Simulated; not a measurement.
The calculation's input:

```
crystal:
  periodic: [false, false, false]
  atoms:
    - { symbol: C, position_ang: [-2.1548, 0.5775, 1.3] }
    - { symbol: Si, position_ang: [-0.7085, 1.2173, 0.3876] }
    - { symbol: O, position_ang: [0.6269, 0.3261, 0.72] }
    - { symbol: C, position_ang: [0.9707, -0.9073, 0.0472] }
    - { symbol: Si, position_ang: [1.94799, -2.23016, 0.90192] }
    - { symbol: H, position_ang: [-2.0595, 0.6878, 2.3705] }
    - { symbol: H, position_ang: [-2.4052, -0.4137, 1.0332] }
    - { symbol: H, position_ang: [-3.0414, 1.2456, 1.0335] }
    - { symbol: H, position_ang: [-0.4332, 2.6519, 0.7803] }
    - { symbol: H, position_ang: [-0.9423, 1.1496, -1.0495] }
    - { symbol: H, position_ang: [0.04912, -1.29661, -0.37047] }
    - { symbol: H, position_ang: [1.52822, -0.5801, -0.8958] }
    - { symbol: H, position_ang: [1.19366, -2.67706, 2.06264] }
    - { symbol: H, position_ang: [2.17939, -3.32534, -0.02718] }
    - { symbol: H, position_ang: [3.2456, -1.72529, 1.36752] }
basis:
  gaussian: { orbitals: def2-SVP }
hamiltonian:
  xc: b3lyp
  dispersion: d4
relax:
  f_tol: 0.015
  max_steps: 40
output:
  orbitals: {}
```

Command:

```sh
dft run input.yaml --threads 2 --pin off --max-ram 3072MiB --backend cpu --events-out ev --progress --plain --runs-dir out
```

The fields are those of the run's last geometry, not of the input's.

Level of theory: RKS B3LYP-D4/def2-SVP.

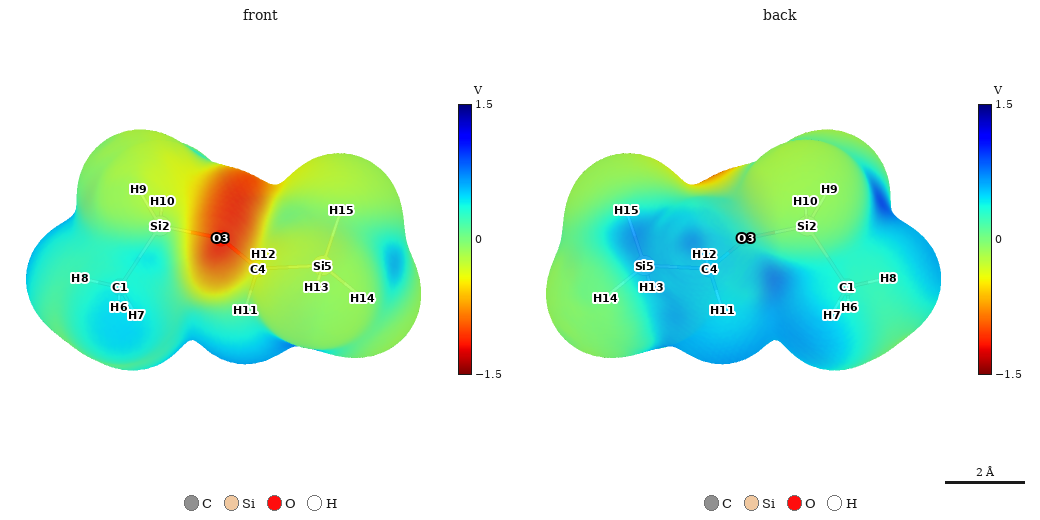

C2H10OSi2 (SMILES C[SiH2]OC[SiH3]). The molecular electrostatic potential painted on the density surface at 0.001 e/bohr³, seen from the front and from behind; red is negative and blue positive.

### Where is the surface potential most negative and most positive?

The most negative region (about −1.1 V, or −25 kcal/mol for a unit charge) lies over O3, the most positive (about +0.8 V, or +18 kcal/mol for a unit charge) over Si2 and C4. O3 is a likely acceptor of a hydrogen bond.

Run time: the B3LYP-D4/def2-SVP relaxation behind this (15 atoms in its input) took 71 s (wall time) on 2 threads of Intel Xeon Platinum 8488C (Sapphire Rapids), with a peak memory of 0.34 GiB. The host was shared, so the time is rough. The program was a development build.
